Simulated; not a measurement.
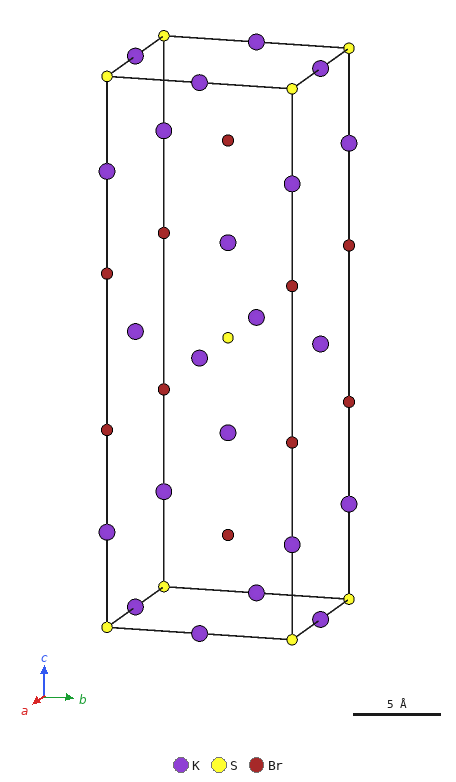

Fig. 1: The structure (ball-and-stick view of the cell 2 times as large as that of the calculation, set on its symmetry axes, seen slightly off an axis). An atom can appear more than once, as a periodic image.

## Single-point calculation of K$_{4}$SBr$_{2}$

K$_{4}$SBr$_{2}$ (I4/mmm, 7 atoms in the cell), computed with DFT, PBE, plane waves, PAW.

The structure was made by a generator, so it may or may not be a known phase. The run did not end well.

Input
```yaml
crystal:
  lattice:
    - [-5.60152831, 5.60152831, 16.33135762]
    - [5.60152831, -5.60152831, 16.33135762]
    - [5.60152831, 5.60152831, -16.33135762]
  atoms:
    - { symbol: K, position: [0.8274674893, 0.8274674893, 0.0] }
    - { symbol: K, position: [0.0, 0.5, 0.5] }
    - { symbol: K, position: [0.5, 0.0, 0.5] }
    - { symbol: K, position: [0.1725325107, 0.1725325107, 0.0] }
    - { symbol: S, position: [0.0, 0.0, 0.0] }
    - { symbol: Br, position: [0.3580066488, 0.3580066488, 0.0] }
    - { symbol: Br, position: [0.6419933512, 0.6419933512, 0.0] }
basis:
  ecutwfc: 420
kpoints:
  mp_grid: { grid: [6, 6, 6] }
hamiltonian:
  xc: pbe
scf:
  occupations: { method: gaussian, width: 0.02 }
  max_iter: 100
output:
  forces: true
  eigenvalues: true
  stress: true
```

Launched with:
```bash
dft run input.yaml --threads 1 --pin off --max-ram 2560MiB --backend cpu --events-out ev --progress --plain --runs-dir out
```

Output
```
basis.fft_grid_basis auto: the FFT boxes are laid along the combinations [[1, 0, 1], [0, 1, 1], [0, 0, 1]] of the cell's own vectors, 11.203, 11.203 and 18.151 Å long. The dense box has 75×75×125 points. Along the cell's own vectors, as sized, it would have 125×125×125, 2.78 times as many. Of the 16 symmetry operations that the crystal satisfies within crystal.symmetry.tolerance (time reversal apart; of a slab, those that keep its plane) the dense box along the cell's own vectors carries 16, and the one as laid loses 12 of those. basis.fft_grid_basis: typed keeps the cell's own vectors: state it where this run's energies or levels are differenced outside the engine with another run's, or held beside a run that keeps those vectors.
Engine: dft, aarch64-unknown-linux-gnu
Pseudopotentials: kind: paw
Pseudopotential: K, paw, valence charge 9, recommended cutoff 420 eV (normal), K.paw
Pseudopotential: S, paw, valence charge 6, recommended cutoff 420 eV (normal), S.paw
Pseudopotential: Br, paw, valence charge 7, recommended cutoff 420 eV (normal), Br.paw
Functional definition: PBE
  parameter kappa = 0.804
  parameter beta = 0.06672455060314922
  exchange = pbe_x(kappa = kappa, mu = beta*pi^2/3)
  correlation = pbe_c(beta = beta)
Crystal: 7 atoms, lattice volume = 2049.724 Å³
Basis set: ecut = 420 eV, 40031 PW (Γ), FFT grids on a1+a3, a2+a3, a3, exchange–correlation on 150×150×250 points (8 copies of the dense FFT grid, shifted against one another)
Bands: 35, of which v1, the nominal top of the filled ones, is band 28 counted from 1 (27 counted from 0)
Symmetry: 16 space group operations
Space group: I4/mmm (ITA 139), of the structure as read, at distance tolerance 1.3e-4 Å
k-points: 30 of 216
Non-local potential: K, projectors of the file, l = 0: 3, l = 1: 2, l = 2: 2
Non-local potential: S, projectors of the file, l = 0: 2, l = 1: 2, l = 2: 2
Non-local potential: Br, projectors of the file, l = 0: 2, l = 1: 2, l = 2: 2
PAW form: soft (Blöchl's): semilocal exchange-correlation on the pseudo side does not see the compensation charge
PAW one-centre angular grid: K, 110 points (default); XC on 64 Gauss nodes
PAW one-centre angular grid: S, 110 points (default); XC on 64 Gauss nodes
PAW one-centre angular grid: Br, 110 points (default); XC on 64 Gauss nodes
Initial density: superposition of atomic densities (neutral atoms: chi_scale 0, normalization atom), corrected by the library's trained network
Initial wavefunctions: pseudopotential atomic-orbital guess
Functional: x = pbe(κ = 0.804, μ = 0.2195149727645171), c = pbe(β = 0.06672455060314922)
SCF iter   1: F=—  HF=-12628.294060 eV  |F-HF|=—  |Δ(HF+E_count)|=         —  Δρ=1.47e-2  dr2=2.46e1  ethr=1.77e-3  ⟨swp⟩=8.6  Hψ=4774  notcnv=0
preconditioner: auto → Resta (q_TF=auto, 1.497 Å⁻¹)  ε∞=1.4  [insulator: Δε(μ)=4.165 eV  Ē_g=5.618 eV  σ=0.020 eV  W_gap=1.00  n_scr=118 (ndim 8)  ℏωp=3.5 eV  f_vac=0.484  D(μ)=0.00/eV (n_scr^D=0)  ε∞_Penn≈1.4]
SCF iter   2: F=—  HF=-12625.148533 eV  |F-HF|=—  |Δ(HF+E_count)|=    3.15e0  Δρ=3.05e-2  dr2=1.12e2  ethr=1.77e-3  ⟨swp⟩=7.5  Hψ=3124  notcnv=0  defer=73  recentre
preconditioner: auto → LDOS  [metal: Δε(μ)=0.007 eV  Ē_g=2.725 eV  σ=0.020 eV  W_gap=0.20  n_scr=118 (ndim 8)  ℏωp=3.5 eV  f_vac=0.606  D(μ)=19.97/eV (n_scr^D=78)  β→1.0]
SCF iter   3: F=—  HF=-12623.824257 eV  |F-HF|=—  |Δ(HF+E_count)|=    1.32e0  Δρ=1.12e-2  dr2=1.60e1  ethr=1.77e-3  ⟨swp⟩=4.6  Hψ=2551  notcnv=0  defer=69
SCF iter   4: F=—  HF=-12619.538887 eV  |F-HF|=—  |Δ(HF+E_count)|=    4.29e0  Δρ=6.12e-3  dr2=6.12e0  ethr=1.77e-3  ⟨swp⟩=3.5  Hψ=1977  notcnv=0  defer=90
SCF iter   5: F=—  HF=-12618.275302 eV  |F-HF|=—  |Δ(HF+E_count)|=    1.26e0  Δρ=2.83e-3  dr2=1.59e0  ethr=1.77e-3  ⟨swp⟩=3.3  Hψ=1706  notcnv=0
automatic band count: iteration 5 solves 32 bands in place of 35: the levels show a gap, and the empty bands left out lie too high to hold charge; the band table lists the bands solved (type scf.n_extra_bands for more)
SCF iter   6: F=—  HF=-12618.033734 eV  |F-HF|=—  |Δ(HF+E_count)|=   2.42e-1  Δρ=1.07e-3  dr2=6.94e-2  ethr=1.77e-3  ⟨swp⟩=2.6  Hψ=1319  notcnv=0
SCF iter   7: F=—  HF=-12618.079001 eV  |F-HF|=—  |Δ(HF+E_count)|=   4.53e-2  Δρ=4.78e-3  dr2=3.33e0  ethr=1.24e-4  ⟨swp⟩=3.1  Hψ=2031  notcnv=0
```

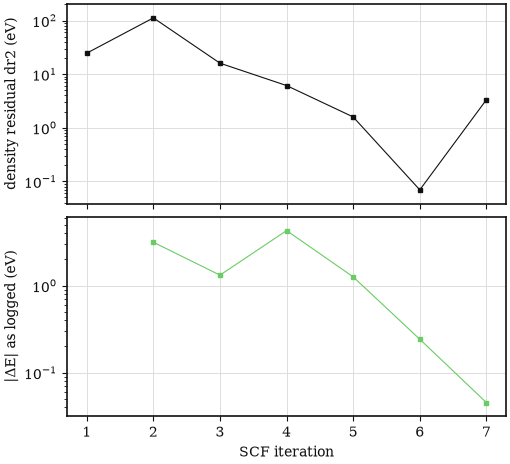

Fig. 2: Convergence of the self-consistent field: density residual dr2 and size of the energy change against the SCF iteration. The run ended after 7 iterations.

What the run reported

| quantity | value |
| --- | --- |
| outcome | stopped at the time limit |
| space group (tolerance 0.01 Å) | I4/mmm (139) |
| hardware | 1 thread of Arm Neoverse N1, 60 GiB of memory available, shared host |
| wall time | 3.3 min |
| peak memory | 2 GiB |

Diagnosis

This input holds a deliberate fault: a lattice typed in bohr (`crystal.lattice`). Numbers in bohr are read as ångström, so the cell is 1.89 times too large and the atoms hardly bond. The run was cut off by its time limit, so the output is incomplete.
